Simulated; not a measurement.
# Run report: CrI2, single-point calculation

CrI2 (C2/m, 3 atoms in the cell), computed with DFT, PBE, plane waves, PAW, Ueff = 3.7 eV on Cr d, spin-polarised.

The structure was built on a prototype by a generator; it need not be a known phase. Figures and captions count atoms from 1; the log counts them from 0 in places.

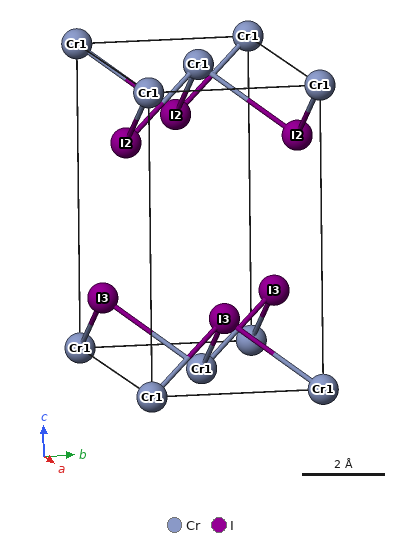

**Figure 1.** The input geometry (ball-and-stick view of the cell 2 times as large as that of the calculation, set on its symmetry axes, seen slightly off an axis; atoms are numbered from 1 in the order of the input). An atom can appear more than once, as a periodic image.

## Key numbers

```json
{"quantity": "outcome", "value": "converged"}
{"quantity": "space group (tolerance 0.01 Å)", "value": "C2/m (12)"}
{"quantity": "electrons treated", "value": "48"}
{"quantity": "free energy", "value": "−18403.2576 eV"}
{"quantity": "Fermi energy", "value": "5.368 eV"}
{"quantity": "net moment of the cell", "value": "4.00 μB"}
{"quantity": "integrated absolute moment", "value": "4.49 μB"}
{"quantity": "pressure", "value": "0.01 GPa"}
{"quantity": "largest force (length of the vector)", "value": "under 0.001 eV/Å"}
{"quantity": "hardware", "value": "2 threads of Arm Neoverse V2, 24 GiB of memory available, shared host"}
{"quantity": "wall time", "value": "24 s (CPU time 47 s)"}
{"quantity": "peak memory", "value": "0.82 GiB"}
```

## Remarks

Settings chosen away from the usual ones: scf.lower_state_search = "off".

## The input
```yaml
crystal:
  lattice:
    - [4.156755370498, -0.1101234601988, 0.08257292579908]
    - [-2.173747399398, 3.765040938501, 1.845357917089e-12]
    - [0.1291352474984, 0.07455626990285, 7.5480528364]
  atoms:
    - { symbol: Cr, position: [0.0, 0.0, 0.0], spin: 4.0 }
    - { symbol: I, position: [0.3476038927, 0.67380194635, 0.2171974138] }
    - { symbol: I, position: [0.6523961073, 0.32619805365, 0.7828025862] }
basis:
  ecutwfc: 420
  ecutrho_ratio: 4
kpoints:
  mp_grid: { grid: [8, 8, 4] }
hamiltonian:
  xc: pbe
  hubbard: { sites: [{ species: Cr, l: d, u_eff: 3.7 }] }
scf:
  occupations: { method: gaussian, width: 0.05 }
  lower_state_search: "off"
output:
  forces: true
  stress: true
magnetization:
  spin_polarized: true
```

Command:
```bash
dft run input.yaml --threads 2 --pin off --max-ram 2662MiB --backend cpu --events-out ev --progress --plain --runs-dir out
```

## The program's output
```
Cr: projections on atomic orbitals take those of the free atom [Ne] 3s2 3p6 3d5 4s1, of charge +0.00 (hamiltonian.pseudopotentials.projection_atoms); the dataset's partial waves leave at most 7.0e-7 of an orbital's norm unspanned inside its sphere
I: projections on atomic orbitals take those of the free atom [Kr] 4d10 5s2 5p5, of charge +0.00 (hamiltonian.pseudopotentials.projection_atoms); the dataset's partial waves leave at most 9.4e-6 of an orbital's norm unspanned inside its sphere
Engine: dft, aarch64-unknown-linux-gnu
Pseudopotentials: kind: paw
Pseudopotential: Cr, paw, valence charge 14, recommended cutoff 420 eV (normal), Cr.paw
Pseudopotential: I, paw, valence charge 17, recommended cutoff 420 eV (normal), I.paw
Functional definition: PBE
  parameter kappa = 0.804
  parameter beta = 0.06672455060314922
  exchange = pbe_x(kappa = kappa, mu = beta*pi^2/3)
  correlation = pbe_c(beta = beta)
Crystal: 3 atoms, lattice volume = 116.269 Å³
Basis set: ecut = 420 eV, 2261 PW (Γ), exchange–correlation on 60×60×108 points (8 copies of the dense FFT grid, shifted against one another)
Bands: 32, of which v1, the nominal top of the filled ones, is band 24 counted from 1 (23 counted from 0)
Symmetry: 4 space group operations
Space group: C2/m (ITA 12), of the structure as read, at distance tolerance 4.9e-5 Å
Magnetic group: BNS 12.58 (UNI 65), of the structure as read, at distance tolerance 4.9e-5 Å
k-points: 78 of 256
Non-local potential: Cr, projectors of the file, l = 0: 3, l = 1: 2, l = 2: 3, l = 3: 1
Non-local potential: I, projectors of the file, l = 0: 2, l = 1: 2, l = 2: 2, l = 3: 2
PAW form: soft (Blöchl's): semilocal exchange-correlation on the pseudo side does not see the compensation charge
PAW one-centre angular grid: Cr, 590 points (default); XC on 64 Gauss nodes
PAW one-centre angular grid: I, 590 points (default); XC on 64 Gauss nodes
Initial density: superposition of atomic densities (chi_scale 0.1, normalization cell, long waves kept (reshape's long-wave potential 0.15 eV rms))
Starting moments: Σ|m| = 4 μB on 1 of 3 sites
Initial wavefunctions: pseudopotential atomic-orbital guess
Functional: x = pbe(κ = 0.804, μ = 0.2195149727645171), c = pbe(β = 0.06672455060314922)
SCF iter   1: F=—  HF=-18403.567532 eV  |F-HF|=—  |Δ(HF+E_count)|=         —  Δρ=4.35e-2 (↑4.35e-2 ↓1.73e-2)  dr2=4.04e0  dr2_m=7.82e-1  M=4.000 μB ∫|m|=5.015 μB  β_m=0.30  ethr=3.10e-3  ⟨swp⟩=7.6  Hψ=22964  notcnv=0  defer=12
preconditioner: auto → none  [metal: Δε(μ)=0.040 eV  Ē_g=9.204 eV  σ=0.050 eV  W_gap=0.40  n_scr=26 (ndim 8)  ℏωp=15.4 eV  f_vac=0.197  D(μ)=1.37/eV (n_scr^D=2)  sad-step TF]
SCF iter   2: F=—  HF=-18403.218321 eV  |F-HF|=—  |Δ(HF+E_count)|=   3.49e-1  Δρ=2.10e-2 (↑2.10e-2 ↓1.41e-2)  dr2=1.51e0  dr2_m=2.37e-1  M=4.000 μB ∫|m|=4.902 μB  β_m=0.30  ethr=3.10e-3  ⟨swp⟩=2.7  Hψ=7702  notcnv=0  defer=340
SCF iter   3: F=—  HF=-18402.992742 eV  |F-HF|=—  |Δ(HF+E_count)|=   2.26e-1  Δρ=9.83e-3 (↑9.46e-3 ↓9.83e-3)  dr2=7.16e-2  dr2_m=6.78e-2  M=4.000 μB ∫|m|=4.749 μB  β_m=0.30  ethr=3.10e-3  ⟨swp⟩=3.3  Hψ=7365  notcnv=0  defer=340
Mixer restart at iter 3: flushing history
spin-set hold released at iteration 3 (the charge has settled, or the pull on large starting moments outlasts its swing): the magnetisation degrees of freedom join the quasi-Newton model from the next iteration; the mixer history was flushed
SCF iter   4: F=—  HF=-18403.074373 eV  |F-HF|=—  |Δ(HF+E_count)|=   8.16e-2  Δρ=8.28e-3 (↑8.28e-3 ↓6.50e-3)  dr2=2.57e-2  dr2_m=4.49e-2  M=4.000 μB ∫|m|=4.740 μB  β_m=0.65  ethr=1.49e-4  ⟨swp⟩=2.7  Hψ=8289  notcnv=0  defer=333
SCF iter   5: F=—  HF=-18403.273329 eV  |F-HF|=—  |Δ(HF+E_count)|=   1.99e-1  Δρ=1.04e-2 (↑1.04e-2 ↓1.33e-3)  dr2=1.70e-1  dr2_m=2.50e-2  M=4.000 μB ∫|m|=4.539 μB  β_m=0.57  ethr=5.35e-5  ⟨swp⟩=2.6  Hψ=9879  notcnv=0  defer=331
SCF iter   6: F=—  HF=-18403.257889 eV  |F-HF|=—  |Δ(HF+E_count)|=   1.54e-2  Δρ=2.45e-3 (↑1.32e-3 ↓2.45e-3)  dr2=3.00e-2  dr2_m=8.74e-4  M=4.000 μB ∫|m|=4.605 μB  β_m=0.52  ethr=5.35e-5  ⟨swp⟩=3.5  Hψ=11204  notcnv=0  defer=338
SCF iter   7: F=—  HF=-18403.255117 eV  |F-HF|=—  |Δ(HF+E_count)|=   2.77e-3  Δρ=2.55e-3 (↑2.55e-3 ↓7.86e-4)  dr2=1.13e-2  dr2_m=2.68e-3  M=4.000 μB ∫|m|=4.547 μB  β_m=0.53  ethr=5.35e-5  ⟨swp⟩=3.9  Hψ=10557  notcnv=0  defer=340
SCF iter   8: F=—  HF=-18403.256313 eV  |F-HF|=—  |Δ(HF+E_count)|=   1.20e-3  Δρ=2.13e-3 (↑2.13e-3 ↓3.34e-4)  dr2=5.97e-3  dr2_m=1.54e-3  M=4.000 μB ∫|m|=4.528 μB  β_m=0.58  ethr=2.36e-5  ⟨swp⟩=1.9  Hψ=5673  notcnv=0  defer=340
SCF iter   9: F=—  HF=-18403.257141 eV  |F-HF|=—  |Δ(HF+E_count)|=   8.27e-4  Δρ=6.83e-4 (↑6.83e-4 ↓1.59e-4)  dr2=4.26e-4  dr2_m=1.82e-4  M=4.000 μB ∫|m|=4.509 μB  β_m=0.68  ethr=1.24e-5  ⟨swp⟩=2.0  Hψ=6463  notcnv=0  defer=340
SCF iter  10: F=—  HF=-18403.257559 eV  |F-HF|=—  |Δ(HF+E_count)|=   4.18e-4  Δρ=1.30e-4 (↑1.30e-4 ↓6.22e-5)  dr2=9.73e-6  dr2_m=8.89e-6  M=4.000 μB ∫|m|=4.493 μB  β_m=0.79  ethr=8.87e-7  ⟨swp⟩=2.0  Hψ=7814  notcnv=0  defer=339
SCF iter  11: F=—  HF=-18403.257574 eV  |F-HF|=—  |Δ(HF+E_count)|=   1.51e-5  Δρ=2.56e-5 (↑2.56e-5 ↓1.50e-5)  dr2=1.55e-6  dr2_m=1.49e-7  M=4.000 μB ∫|m|=4.488 μB  β_m=0.71  ethr=2.03e-8  ⟨swp⟩=2.5  Hψ=8887  notcnv=0  defer=338
iter 12 met the thresholds in force, and the SCF goes on: an eigenvalue changes by 0.84 meV, over its tolerance of 0.50 meV (output.eigenvalues, Limitations)
SCF iter  12: F=-18403.257574 eV  HF=-18403.257573 eV  |F-HF|=2.05e-8  |Δ(HF+E_count)|=   3.41e-7  Δρ=6.90e-6 (↑6.90e-6 ↓4.58e-6)  dr2=6.46e-8  dr2_m=2.21e-8  M=4.000 μB ∫|m|=4.488 μB  β_m=0.71  ethr=2.08e-10  ⟨swp⟩=3.1  Hψ=19180  notcnv=0
SCF iter  13: F=-18403.257574 eV  HF=-18403.257574 eV  |F-HF|=1.41e-8  |Δ(HF+E_count)|=   7.68e-8  Δρ=2.80e-6 (↑2.80e-6 ↓1.41e-6)  dr2=2.54e-9  dr2_m=3.66e-9  M=4.000 μB ∫|m|=4.487 μB  ethr=1.35e-10  ⟨swp⟩=2.9  Hψ=17221  notcnv=0
SCF 1 converged in 13 iterations: F = -18403.257574 eV  dr2 = 2.54e-9
  greatest PAW one-centre occupation: 1.000 electrons in one spin orbital (limit 2), on the Cr atom at site 0 (counted from 0), in its partial waves of l = 0
```

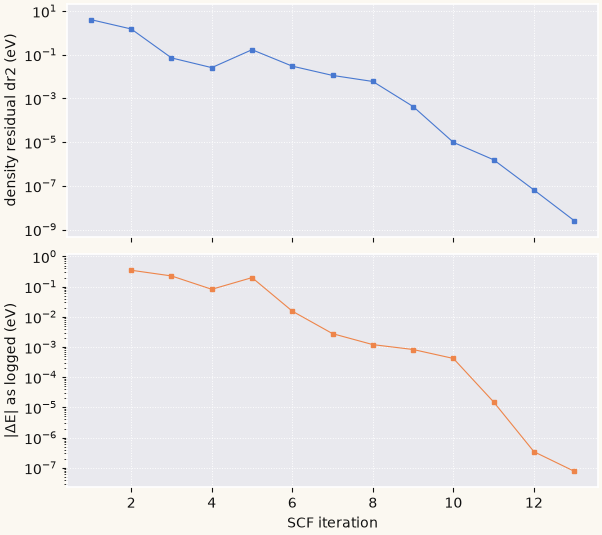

**Figure 2.** Convergence of the self-consistent field: density residual dr2 and size of the energy change against the SCF iteration. The residual comes down, with one marked jump up, by a factor of about 7, at step 5.

```
SCF converged after 13 iterations
an eigenvalue changed by more than its tolerance at an iteration that met the thresholds in force, so the SCF went on 1 time: the last check found none over its tolerance
Magnetization: 4.0000 μB (26.0000 up, 22.0000 down)
Absolute magnetization: 4.4897 μB (∫|ρ↑−ρ↓|, with the PAW one-centre terms)
Spin contamination: 0.1245 ħ² per cell (⟨S²⟩ above its minimum at these occupations)
Per-site moments (μB) at R_I (Å): [(3.811575436692283, 1.1456348909989411), (-0.08516071869460758, 1.1456348909989411), (-0.08516071869460734, 1.1456348909989411)]
Free energy (F): -18403.257574 eV
Harris-Foulkes:  -18403.257574 eV  (|F-HF|=1.41e-8)
Internal energy: -18403.257574 eV  (E = F + TS)
E sigma→0 (E₀):  -18403.257574 eV
Fermi energy:    5.367833 eV
--- Per-component energies (eV) ---
  E_band       = -1129.001400
  E_kinetic    = 716.712156
  E_local      = -7259.087130  (includes V_loc(G=0)·N_el)
  E_nonlocal   = -95.184623
  E_hartree    = 3513.023665
  E_xc         = -392.041418
  E_vxc        = -430.165049  (∫ρ·V_xc dr)
  E_hubbard    = 0.962248  (on-site DFT+U / exact-exchange correction)
  E_vhub       = -6.732911  (the Hubbard potential's part of the band-sum identity)
  E_paw        = -10833.335989  (= ΣΔE_a)
  E_vpaw       = -1080.590779  (= ΣTr[D̂ρ^β])
  E_aug_tail   = 0.000332  (compensation charges beyond the density's cutoff)
  E_ewald      = -4054.306815
  E_smearing   = -0.000000  (= −TS)
  E_closure    = 0.000000  (closes the sum)
  Σ components = -18403.257574   (vs F -18403.257574, Δ=0.00e0)
--- Forces (eV/Å), atoms counted from 1 ---
  atom   1  Cr     0.00000000    -0.00000000     0.00000000
  atom   2  I     -0.00043282    -0.00024989     0.00001477
  atom   3  I      0.00043282     0.00024989    -0.00001477
  max |Σ_I F_I| component: 0.00e0 eV/Å
--- Stress (GPa, compression-positive) ---
       -0.000397       0.002489       0.000475
        0.002489      -0.003270       0.000274
        0.000415       0.000240       0.046363
  P = ⅓ Tr σ = 0.0142 GPa (0.142 kbar)
Occupation matrices written to [file]
```

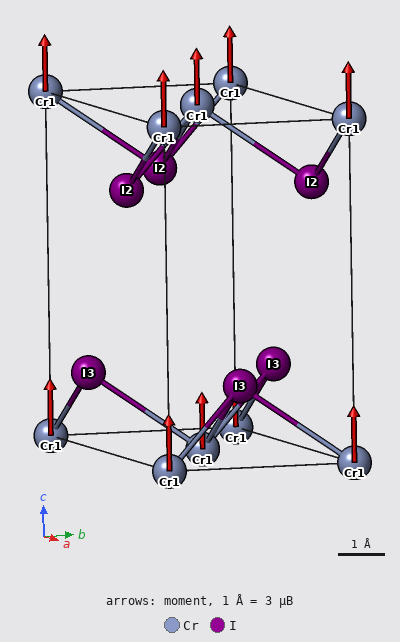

**Figure 3.** Magnetic moments of the sites as red arrows (ball-and-stick view of the cell 2 times as large as that of the calculation, set on its symmetry axes, seen slightly off an axis; atoms are numbered from 1 in the order of the input); small moments hardly show. The run is collinear, so the axis drawn is arbitrary. Site moments: Cr1 (3.81 μB); I2, I3 (−0.09 μB). They are counted near the atoms and needn't add up to the moment of the cell.
